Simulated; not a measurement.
**I(V) of Au(100) + 4 layers Ag(100) / 5.0 Å vacuum / Au(100)**

What do a few layers of another metal do to the tunnel current? Case: Au(100) + 4 layers Ag(100) / 5.0 Å vacuum / Au(100).

Method: plane-wave DFT, PBE, PAW files; density and current solved under bias between two reservoirs (Landauer), atoms on ideal sites.

## (1) The structure

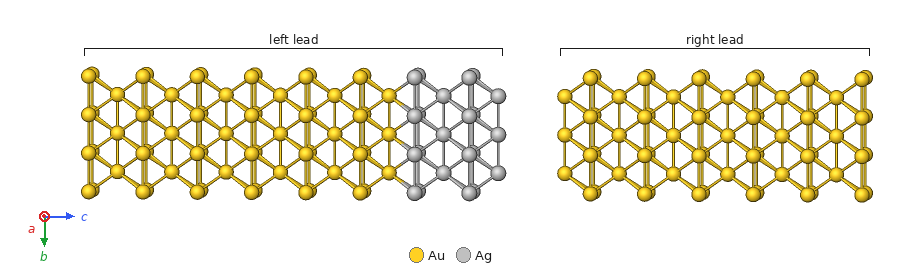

The starting structure, seen from the side, with the c axis across the page (gold yellow, silver light grey). 1×3×1 cells are drawn. Some periodic images of atoms are drawn too.

The cell holds 28 atoms: 24 Au and 4 Ag. Its edges and angles: a = 2.884 Å, b = 2.884 Å, c = 72.059 Å, α = 90.0°, β = 90.0°, γ = 90.0°. It derives from Au and Ag. Regions: left lead, 16 atoms (12 Au and 4 Ag); right lead, 12 atoms (12 Au). Vacuum lies along c.

## (2) Under bias

The density is solved on a 7×7 mesh with one point along the slab's normal, since vacuum closes the cell; the transmission takes a finer 14×14 mesh, because tunnelling weighs small parts of the zone. The current is taken at 300 K, and the energy step of 0.036 eV resolves that Fermi function; the density is filled with the wider smearing of 0.1 eV, which the coarser mesh needs. The outer part of each lead acts as a reservoir. Both signs of the bias are run because the two electrodes differ.

The input, input.yaml:

```yaml
crystal:
  lattice:
    - [2.8837582304, 0.0, 0.0]
    - [0.0, 2.8837582304, 0.0]
    - [0.0, 0.0, 72.0590689145]
  atoms:
    - { symbol: Au, position: [0.0, 0.0, 0.0971425263] }
    - { symbol: Au, position: [0.5, 0.5, 0.1254404912] }
    - { symbol: Au, position: [0.0, 0.0, 0.1537384561] }
    - { symbol: Au, position: [0.5, 0.5, 0.1820364209] }
    - { symbol: Au, position: [0.0, 0.0, 0.2103343858] }
    - { symbol: Au, position: [0.5, 0.5, 0.2386323506] }
    - { symbol: Au, position: [0.0, 0.0, 0.2669303155] }
    - { symbol: Au, position: [0.5, 0.5, 0.2952282804] }
    - { symbol: Au, position: [0.0, 0.0, 0.3235262452] }
    - { symbol: Au, position: [0.5, 0.5, 0.3518242101] }
    - { symbol: Au, position: [0.0, 0.0, 0.3801221749] }
    - { symbol: Au, position: [0.5, 0.5, 0.4084201398] }
    - { symbol: Ag, position: [0.0, 0.0, 0.4368010107] }
    - { symbol: Ag, position: [0.5, 0.5, 0.4652647876] }
    - { symbol: Ag, position: [0.0, 0.0, 0.4937285645] }
    - { symbol: Ag, position: [0.5, 0.5, 0.5221923414] }
    - { symbol: Au, position: [0.5, 0.5, 0.5915798602] }
    - { symbol: Au, position: [0.0, 0.0, 0.6198778251] }
    - { symbol: Au, position: [0.5, 0.5, 0.6481757899] }
    - { symbol: Au, position: [0.0, 0.0, 0.6764737548] }
    - { symbol: Au, position: [0.5, 0.5, 0.7047717196] }
    - { symbol: Au, position: [0.0, 0.0, 0.7330696845] }
    - { symbol: Au, position: [0.5, 0.5, 0.7613676494] }
    - { symbol: Au, position: [0.0, 0.0, 0.7896656142] }
    - { symbol: Au, position: [0.5, 0.5, 0.8179635791] }
    - { symbol: Au, position: [0.0, 0.0, 0.8462615439] }
    - { symbol: Au, position: [0.5, 0.5, 0.8745595088] }
    - { symbol: Au, position: [0.0, 0.0, 0.9028574737] }
kpoints:
  mp_grid: { grid: [7, 7, 1] }
hamiltonian:
  xc: pbe
scf:
  occupations: { method: fermi_dirac, width: 0.1 }
  max_iter: 80
output:
  current_voltage:
    leads: [[5, 7], [21, 23]]
    bias: [0.5, -0.5, 1.0, -1.0]
    kmesh: [14, 14]
    de: 0.036
    electrode_ends: [15, 16]
  write_potential: true
  write_density: true
  volumetric_format: npy
  elf: true
```

Launch:

```
> dft run input.yaml --threads 4 --pin off --max-ram 15360MiB --backend cpu --events-out ev --progress --plain --runs-dir out
```

Numbers of over 12 decimals in the logs are rounded to 6 here.

What it wrote:

```text
Engine: dft, aarch64-unknown-linux-gnu
Pseudopotentials: kind: paw
Pseudopotential: Au, paw, valence charge 19, recommended cutoff 420 eV (normal), Au.paw
Pseudopotential: Ag, paw, valence charge 19, recommended cutoff 420 eV (normal), Ag.paw
Functional definition: PBE
  parameter kappa = 0.804
  parameter beta = 0.066725
  exchange = pbe_x(kappa = kappa, mu = beta*pi^2/3)
  correlation = pbe_c(beta = beta)
Crystal: 28 atoms, lattice volume = 599.248 Å³
Basis set: ecut = 420 eV, 11653 PW (Γ)
Bands: 320, of which v1, the nominal top of the filled ones, is band 266 counted from 1 (265 counted from 0)
Symmetry: 8 space group operations
Space group: P4mm (ITA 99), of the structure as read, at distance tolerance 8.4e-5 Å
k-points: 10 of 49
Non-local potential: Au, projectors of the file, l = 0: 3, l = 1: 2, l = 2: 2, l = 3: 1
Non-local potential: Ag, projectors of the file, l = 0: 3, l = 1: 2, l = 2: 2, l = 3: 1
PAW form: soft (Blöchl's): semilocal exchange-correlation on the pseudo side does not see the compensation charge
PAW one-centre angular grid: Au, 590 points (default); XC on 64 Gauss nodes
PAW one-centre angular grid: Ag, 590 points (default); XC on 64 Gauss nodes
Initial density: superposition of atomic densities (neutral atoms: chi_scale 0, normalization atom), corrected by the library's trained network
Initial wavefunctions: pseudopotential atomic-orbital guess
Functional: x = pbe(κ = 0.804, μ = 0.219515), c = pbe(β = 0.066725)
SCF iter   1: F=—  HF=-345944.546630 eV  |F-HF|=—  |Δ(HF+E_count)|=         —  Δρ=5.14e-3  dr2=3.87e1  ethr=1.77e-3  ⟨swp⟩=5.7  Hψ=11551  notcnv=0  defer=248
preconditioner: auto → LDOS  [metal: Δε(μ)=0.013 eV  Ē_g=10.159 eV  σ=0.100 eV  W_gap=0.03  n_scr=200 (ndim 8)  ℏωp=26.6 eV  f_vac=0.189  D(μ)=7.13/eV (n_scr^D=32)  β→1.0]
SCF iter   2: F=—  HF=-345944.283525 eV  |F-HF|=—  |Δ(HF+E_count)|=   2.63e-1  Δρ=1.97e-3  dr2=2.33e-1  ethr=1.77e-3  ⟨swp⟩=1.5  Hψ=3711  notcnv=0  defer=272
SCF iter   3: F=—  HF=-345944.272540 eV  |F-HF|=—  |Δ(HF+E_count)|=   1.10e-2  Δρ=1.23e-3  dr2=2.43e-2  ethr=4.37e-5  ⟨swp⟩=2.1  Hψ=4337  notcnv=0  defer=298
SCF iter   4: F=—  HF=-345944.268484 eV  |F-HF|=—  |Δ(HF+E_count)|=   4.06e-3  Δρ=3.51e-4  dr2=1.96e-3  ethr=4.56e-6  ⟨swp⟩=2.4  Hψ=4787  notcnv=0  defer=296
SCF iter   5: F=—  HF=-345944.268114 eV  |F-HF|=—  |Δ(HF+E_count)|=   3.71e-4  Δρ=7.40e-5  dr2=1.53e-4  ethr=3.68e-7  ⟨swp⟩=3.0  Hψ=5229  notcnv=0  defer=296
SCF iter   6: F=—  HF=-345944.268147 eV  |F-HF|=—  |Δ(HF+E_count)|=   3.35e-5  Δρ=1.95e-5  dr2=1.56e-5  ethr=2.87e-8  ⟨swp⟩=2.0  Hψ=4513  notcnv=0  defer=296
SCF iter   7: F=—  HF=-345944.268329 eV  |F-HF|=—  |Δ(HF+E_count)|=   1.82e-4  Δρ=6.50e-6  dr2=1.06e-6  ethr=2.94e-9  ⟨swp⟩=2.0  Hψ=4571  notcnv=0  defer=296
SCF iter   8: F=-345944.268329 eV  HF=-345944.268329 eV  |F-HF|=3.21e-8  |Δ(HF+E_count)|=   1.43e-7  Δρ=1.95e-6  dr2=7.07e-8  ethr=1.88e-11  ⟨swp⟩=14.1  Hψ=14903  notcnv=0
SCF 1 converged in 8 iterations: F = -345944.268329 eV  dr2 = 7.07e-8
[...]
bias +0 V, iteration  1: dr2 1.74e-1 eV, mean Fermi level 15.0023 eV
bias +0 V, iteration  2: dr2 6.91e-3 eV, mean Fermi level 14.9995 eV
bias +0 V, iteration  3: dr2 1.10e-3 eV, mean Fermi level 15.0011 eV
bias +0 V, iteration  4: dr2 5.72e-5 eV, mean Fermi level 15.0015 eV
bias +0 V, iteration  5: dr2 7.20e-6 eV, mean Fermi level 15.0015 eV
bias +0 V, iteration  6: dr2 3.53e-7 eV, mean Fermi level 15.0015 eV
bias +0 V, iteration  7: dr2 2.28e-8 eV, mean Fermi level 15.0015 eV
bias +0.5 V, iteration  1: dr2 5.41e1 eV, mean Fermi level 14.9843 eV
bias +0.5 V, iteration  2: dr2 1.17e1 eV, mean Fermi level 14.9754 eV
bias +0.5 V, iteration  3: dr2 7.23e-3 eV, mean Fermi level 14.9757 eV
bias +0.5 V, iteration  4: dr2 1.64e-3 eV, mean Fermi level 14.9745 eV
bias +0.5 V, iteration  5: dr2 3.46e-5 eV, mean Fermi level 14.9743 eV
bias +0.5 V, iteration  6: dr2 6.12e-6 eV, mean Fermi level 14.9743 eV
bias +0.5 V, iteration  7: dr2 7.62e-7 eV, mean Fermi level 14.9742 eV
[...]
bias -1 V, iteration  2: dr2 4.47e-4 eV, mean Fermi level 15.0567 eV
bias -1 V, iteration  3: dr2 5.20e-5 eV, mean Fermi level 15.0570 eV
bias -1 V, iteration  4: dr2 2.12e-6 eV, mean Fermi level 15.0571 eV
bias -1 V, iteration  5: dr2 1.11e-7 eV, mean Fermi level 15.0571 eV
bias -1 V, iteration  6: dr2 4.00e-8 eV, mean Fermi level 15.0570 eV
transmission: 166 of 1656 steps passed
transmission: 334 of 1656 steps passed
[...]
transmission: 1764 of 1764 steps passed
WARN: The output density's exchange-correlation potential varies sharply where the density is thin. Do not read a vacuum level from v_tot or v_xc, or from such a field of the output density. On a cell that repeats whose density bears no net charge and no dipole along the vacuum's axis use v_es (v_loc + v_h of the components); under efield.dipole_correction with no amplitude use v_es + v_field, which holds any externa [...]
SCF converged after 8 iterations
Free energy (F): -345944.268329 eV
Harris-Foulkes:  -345944.268329 eV  (|F-HF|=3.21e-8)
Internal energy: -345944.032857 eV  (E = F + TS)
E sigma→0 (E₀):  -345944.150593 eV
Entropy (-TS):   -0.235471 eV (-8.410 meV/atom)
Fermi energy:    14.983268 eV
--- Per-component energies (eV) ---
  E_band       = -8598.058337
  E_kinetic    = 16633.627538
  E_local      = -896797.038285  (includes V_loc(G=0)·N_el)
  E_nonlocal   = 2103.087662
  E_hartree    = 443667.910371
  E_xc         = -6213.806736
  E_vxc        = -7548.039064  (∫ρ·V_xc dr)
  E_paw        = -248571.044946  (= ΣΔE_a)
  E_vpaw       = -10325.553760  (= ΣTr[D̂ρ^β])
  E_aug_tail   = 0.036938  (compensation charges beyond the density's cutoff)
  E_ewald      = 343233.194600
  E_smearing   = -0.235471  (= −TS)
  E_closure    = -0.000000  (closes the sum)
  Σ components = -345944.268329   (vs F -345944.268329, Δ=0.00e0)
--- Band table (eV; the first three rows and the last of 10) ---
  k-point 0: bands = [... 262 lower, 13.2134, 13.2134, 13.2283, 13.2386, 13.2450, 13.2896, 13.2896, 13.3545, ... 50 higher]
  k-point 1: bands = [... 262 lower, 13.1219, 13.1553, 13.1856, 13.1979, 13.2389, 13.3236, 13.3317, 13.3400, ... 50 higher]
  k-point 2: bands = [... 262 lower, 13.1004, 13.2178, 13.2290, 13.2361, 13.4114, 13.5182, 14.1214, 14.4199, ... 50 higher]
  k-point 9: bands = [... 262 lower, 17.1202, 17.4369, 17.4834, 17.6703, 17.6911, 17.9405, 17.9870, 18.2262, ... 50 higher]
--- Current–voltage curve ---
  leads      : [5, 7] from 7.00 to 29.43 and [21, 23] from 42.63 to 65.06 Å, reservoirs outside 21.27 and 50.79
  electrodes : end at 37.63 and 42.63 Å
  density    : 337 bands, filled at a thermal energy of 1.000e-1 eV; current at 300 K
  bias (V)   current (A)   every other point   every other energy   edges, levels   drop (V)   electrons moved   misfit (meV)   iterations
        +0      0.0000e0            0.0000e0             0.0000e0        0.0000e0     +0.000            0.00e0          185.9   7
      +0.5     1.7762e-6           1.8148e-6            1.7761e-6      2.3497e-10     +0.480           8.94e-3          188.4   8
      -0.5    -1.7785e-6          -1.7897e-6           -1.7785e-6      1.0233e-11     -0.479          -8.89e-3          182.6   5
        +1     3.5755e-6           3.5640e-6            3.5754e-6      4.9365e-12     +0.958           1.75e-2          192.6   5
        -1    -3.6349e-6          -3.5342e-6           -3.6350e-6      2.0623e-12     -0.959          -1.77e-2          178.8   6
  At 0 V the conductance is 3.5364e-6 S, 4.2525e13 S/m².
```

Run time: 20 min. Hardware: 4 threads of Arm Neoverse V1, shared host; peak memory 5 GiB; 72 min of CPU time.

Numbers from this step:

| Property | Result |
| --- | --- |
| free energy | -345944.2683 eV |
| energy at zero smearing | -345944.1506 eV |
| Fermi energy | 14.98 eV |
| conductance at 0 V | 4.25e13 S/m² |
| conductance at 0 V per cell | 0.04564 G₀ |
| current at 0.5 V | 1.78e-6 A |
| voltage drop at 0.5 V | 0.4804 V |
| current at -0.5 V | -1.78e-6 A |
| voltage drop at -0.5 V | -0.4793 V |
| current at 1 V | 3.58e-6 A |
| voltage drop at 1 V | 0.9576 V |
| current at -1 V | -3.63e-6 A |
| voltage drop at -1 V | -0.9592 V |
| cell area | 8.316 Å² |
| I/V at the lowest positive bias, per cell | 0.04585 G₀ |

Cell area 8.316 Å². Current through one cell, I against bias:

| bias (V) | current through one cell, I (μA) |
| --- | --- |
| -1.000 | -3.63 |
| -0.500 | -1.78 |
| 0.000 | 0 |
| 0.500 | 1.78 |
| 1.000 | 3.58 |

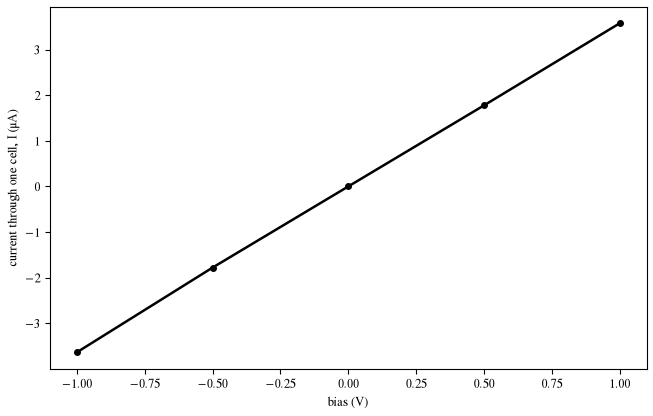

Current through one cell, I against bias.

Curves for up to five of the biases; the window between the two Fermi levels is ±V/2. The transmission per spin, zone mean by energy, zero at the mean Fermi level; read off at these points:

| energy (eV) | 0 V | 0.5 V | -0.5 V | 1 V | -1 V |
| --- | --- | --- | --- | --- | --- |
| -0.7 | - | - | - | 0.0294 | 0.0323 |
| -0.6 | - | - | - | 0.0313 | 0.0334 |
| -0.5 | - | 0.0340 | 0.0348 | 0.0333 | 0.0350 |
| -0.4 | - | 0.0358 | 0.0365 | 0.0344 | 0.0365 |
| -0.3 | - | 0.0382 | 0.0386 | 0.0379 | 0.0388 |
| -0.2 | 0.0407 | 0.0405 | 0.0407 | 0.0399 | 0.0409 |
| -0.1 | 0.0430 | 0.0430 | 0.0430 | 0.0427 | 0.0434 |
| 0.0 | 0.0456 | 0.0453 | 0.0459 | 0.0455 | 0.0461 |
| 0.1 | 0.0485 | 0.0485 | 0.0485 | 0.0484 | 0.0490 |
| 0.2 | 0.0516 | 0.0517 | 0.0518 | 0.0518 | 0.0521 |
| 0.3 | - | 0.0550 | 0.0554 | 0.0551 | 0.0555 |
| 0.4 | - | 0.0588 | 0.0592 | 0.0584 | 0.0589 |
| 0.5 | - | 0.0617 | 0.0627 | 0.0601 | 0.0615 |
| 0.6 | - | - | - | 0.0643 | 0.0661 |
| 0.7 | - | - | - | 0.0685 | 0.0696 |

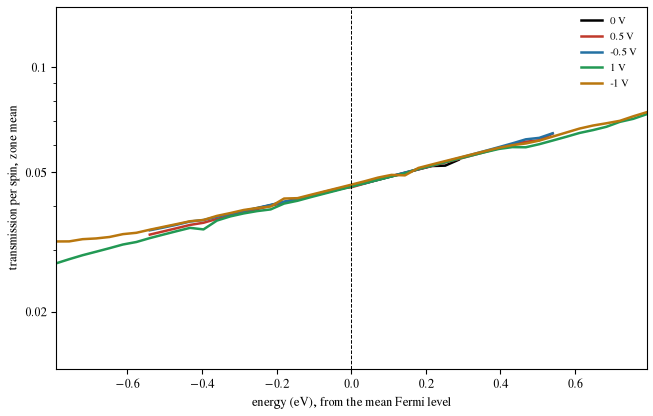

Transmission per spin, zone mean, plotted against energy.

Open channels of the leads at 0 V, zone mean against energy, zero at the Fermi level:

| energy (eV) | channels left | channels right |
| --- | --- | --- |
| -0.288 | 0.903 | 0.883 |
| -0.252 | 0.862 | 0.862 |
| -0.216 | 0.862 | 0.862 |
| -0.180 | 0.883 | 0.883 |
| -0.144 | 0.903 | 0.903 |
| -0.108 | 0.903 | 0.903 |
| -0.072 | 0.903 | 0.903 |
| -0.036 | 0.903 | 0.903 |
| 0.000 | 0.923 | 0.944 |
| 0.036 | 0.944 | 0.944 |
| 0.072 | 0.944 | 0.944 |
| 0.108 | 0.944 | 0.944 |
| 0.144 | 0.944 | 0.944 |
| 0.180 | 0.944 | 0.944 |
| 0.216 | 0.944 | 0.964 |
| 0.252 | 0.944 | 0.985 |
| 0.288 | 0.985 | 0.985 |

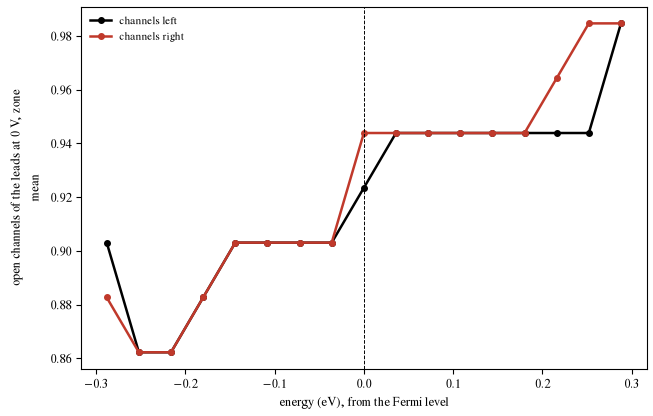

Open channels of the leads at 0 V, zone mean against energy.

Table of Hartree potential energy less that at 0 V, planar mean by z:

| z (Å) | 0.5 V (eV) | -0.5 V (eV) | 1 V (eV) | -1 V (eV) |
| --- | --- | --- | --- | --- |
| 0 | -0.0315 | 0.0242 | -0.0617 | 0.0485 |
| 10 | 0.221 | -0.220 | 0.441 | -0.442 |
| 20 | 0.213 | -0.211 | 0.424 | -0.422 |
| 30 | 0.214 | -0.214 | 0.425 | -0.426 |
| 40 | -0.00160 | 0.0117 | 0.0124 | 0.0330 |
| 50 | -0.266 | 0.267 | -0.530 | 0.535 |
| 60 | -0.276 | 0.276 | -0.553 | 0.551 |
| 70 | -0.126 | 0.118 | -0.248 | 0.236 |

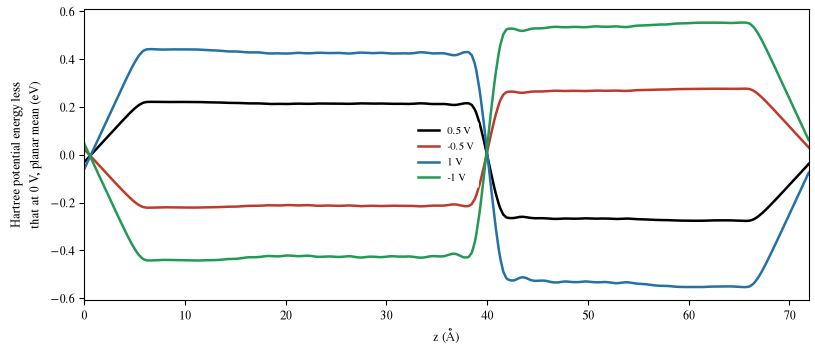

Hartree potential energy less that at 0 V, planar mean, plotted against z.

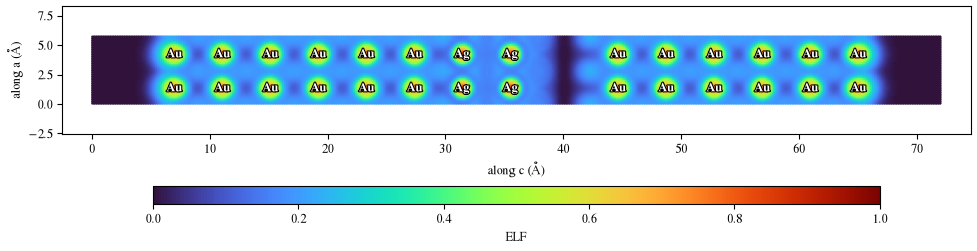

ELF in the ca plane at fractional y = 0.000, with atoms of Au and Ag within 0.2 Å of it. It is the smooth field of the valence electrons, not physical close to the nuclei. The map starts off the cell's origin, so that atoms lie inside it.

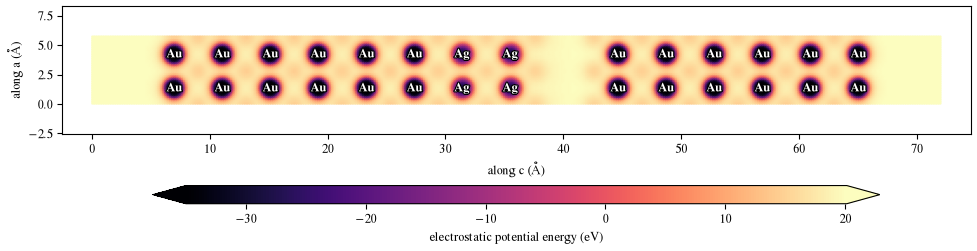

Electrostatic potential energy in the ca plane at fractional y = 0.000, with atoms of Au and Ag within 0.2 Å of it. With pseudopotentials it is smooth inside the atoms' cores, unlike the true potential. The map starts off the cell's origin, so that atoms lie inside it.

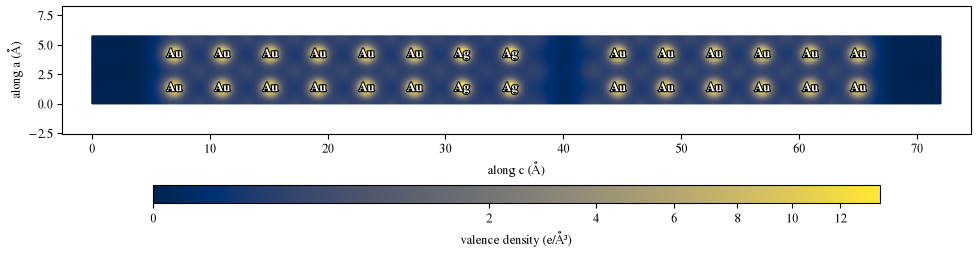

Valence density in the ca plane at fractional y = 0.000, with atoms of Au and Ag within 0.2 Å of it. It is the smooth field of the valence electrons, not physical close to the nuclei. The map starts off the cell's origin, so that atoms lie inside it. The colour scale is stretched toward low values.

The biased cycles converged, and the potential of a lead differs from one period to the next by at most 193 meV, more than the few hundredths of an eV wanted.

By hand: at 1 V the transmission averages 0.0461 per spin between −V/2 and V/2, so I ≈ G0 T V = 7.748×10⁻⁵ S × 0.0461 × 1 V = 3.6e-6 A, against 3.6e-6 A from the program's sum.

## (3) Differences of the sweep

This step: plane-wave DFT, PBE, PAW files; density and current solved under bias between two reservoirs (Landauer), differences of the sweep.

dI/dV by differences against bias:

| bias (V) | dI/dV by differences (G0 a cell) |
| --- | --- |
| -0.750 | 0.0479 |
| -0.250 | 0.0459 |
| 0.250 | 0.0458 |
| 0.750 | 0.0464 |

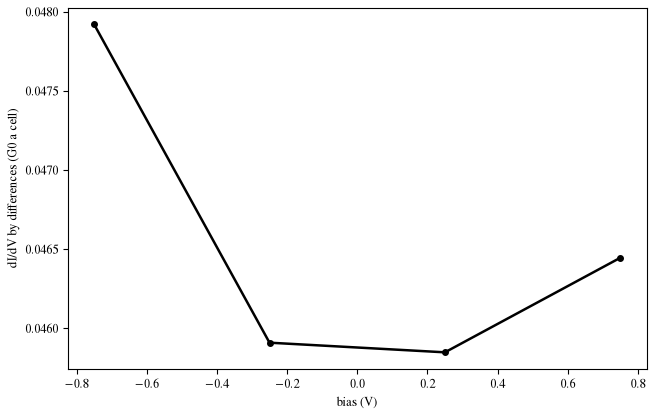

dI/dV by differences, plotted against bias.

Rectification, by row:

| \|V\| (V) | I(+V) / \|I(-V)\| |
| --- | --- |
| 0.5 | 0.9987 |
| 1 | 0.9836 |

## (4) Results

```
conductance at 0 V        : 4.3e13 S/m²
current density at -1 V   : -4.37e13 A/m²
current density at -0.5 V : -2.14e13 A/m²
current density at 0.5 V  : 2.14e13 A/m²
current density at 1 V    : 4.30e13 A/m²
voltage drop at 1 V       : 0.958 V
```

In words: The junction passes 4.3e13 A/m² at 1 V and has a conductance of 4.3e13 S/m² at 0 V. With 0.046 G0 per surface cell the junction is in the tunnelling regime. 95.8 % of the bias falls between the cuts in the two leads at 1 V, the rest at the reservoirs. From 0.5 to 1 V in size, I/V changes by a factor of 1.0 on the positive branch (near linear) and 1.0 on the negative one (near linear). At ±1 V the two directions differ by 1.7 % (0.84 % on the half mesh), too little to show a rectification. The leads' potential fails to repeat by up to 193 meV, more than the few hundredths of an eV wanted. On every other k-point the current differs by up to 2.8 % (at -1 V), a sign, though no proof, that the mesh serves. Spin-orbit coupling is left out, which matters for Au.

[Logs are printed without paths, hosts, clocks, repeated set-up lines and the standing remarks that a program may print on its own settings, such as how far it seeks lower states.]

[Hosts, paths, dates, database ids (printed as entryN), source tags and the programs' standing remarks are cut or masked in the printed files.]
